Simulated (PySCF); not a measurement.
# Atomic calculation, with input and output: Sb²⁺

System: Sb²⁺, configuration 1s2 2s2 2p6 3s2 3p6 3d10 4s2 4p6 4d10 5s2 5p1, multiplicity 2.
Method: unrestricted B3LYP, dyall-av2z, non-relativistic, point nucleus (PySCF).

### Input file
```python
from pyscf import gto, scf, dft, mp, cc
import basis_set_exchange as bse
mol = gto.M(atom="Sb 0 0 0", charge=2, spin=1, symmetry="D2h",
            basis=gto.basis.parse(bse.get_basis("dyall-av2z", elements=["Sb"], fmt="nwchem")))
mf = dft.UKS(mol, xc="B3LYP")
mf.irrep_nelec = {'Ag': (9, 9), 'B1g': (2, 2), 'B2g': (2, 2), 'B3g': (2, 2), 'B1u': (3, 3), 'B2u': (4, 3), 'B3u': (3, 3)}
mf.kernel()
```

The script is an equivalent of what the driver set up; the driver started from orbitals of its own, so the log can be shorter than this script's would be, and it computed the properties (radii, ⟨L²⟩, response) afterwards. It held the occupations shell by shell, which the script's counts by irreducible representation don't always enforce.

### Output (extracts)
```
damping factor = 0
level_shift factor = 0
DIIS = <class 'pyscf.scf.diis.CDIIS'>
diis_start_cycle = 1
diis_space = 10
diis_damp = 0
SCF conv_tol = 1e-09
SCF conv_tol_grad = None
number electrons alpha = 25  beta = 24
XC functionals = B3LYP
    P. J. Stephens, F. J. Devlin, C. F. Chabalowski, and M. J. Frisch.,  J. Phys. Chem. 98, 11623 (1994)
cycle= 1 E= -6315.09293959383  delta_E= -0.0241  |g|= 0.0237  |ddm|= 0.315
cycle= 2 E= -6315.09296965174  delta_E= -3.01e-05  |g|= 0.0156  |ddm|= 0.0116
cycle= 3 E= -6315.09299062861  delta_E= -2.1e-05  |g|= 0.00387  |ddm|= 0.00873
cycle= 4 E= -6315.0929915645  delta_E= -9.36e-07  |g|= 0.000347  |ddm|= 0.0011
cycle= 5 E= -6315.09299158241  delta_E= -1.79e-08  |g|= 2.72e-05  |ddm|= 0.000249
cycle= 6 E= -6315.09299158267  delta_E= -2.52e-10  |g|= 1.61e-06  |ddm|= 3.36e-05
converged SCF energy = -6315.09299158267  <S^2> = 0.75188362  2S+1 = 2.0018827
```

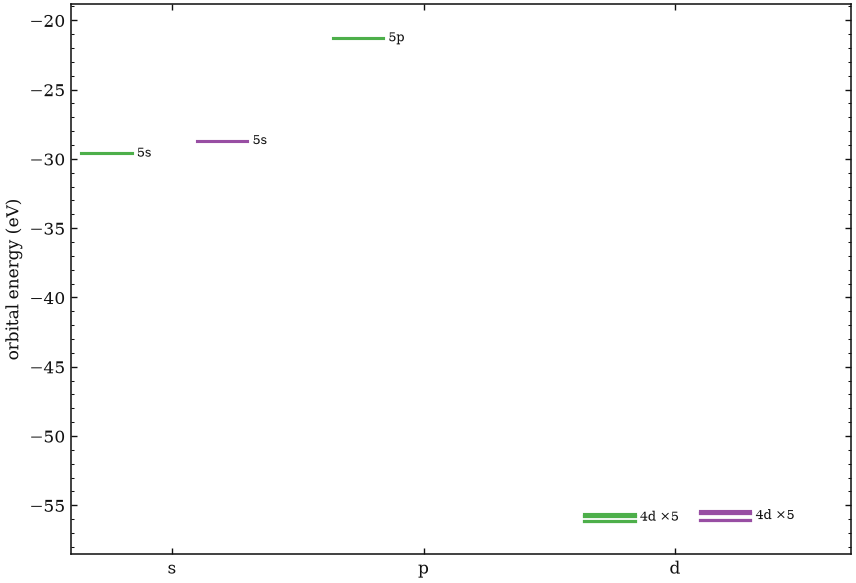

**Figure 1.** Orbital energies of the mean field, from the top down to −56.1 eV, by angular momentum, α spin at the left of each column and β at the right; ×n counts the orbitals under one label. The highest filled orbital is 5p α at −21.3 eV, the lowest empty one p α at −19.6 eV.

### Key numbers

- outcome: converged
- total energy: −6315.0930 hartree
- kinetic energy: 6312.5582 hartree
- ⟨S²⟩: 0.752
- ⟨L²⟩: 2.01
- SCF iterations: 6
- hardware: 1 CPU thread, shared host
- CPU time: 2.8 s (integrals apart)

### Notes

Relativity is left out, which matters for an atom this heavy.
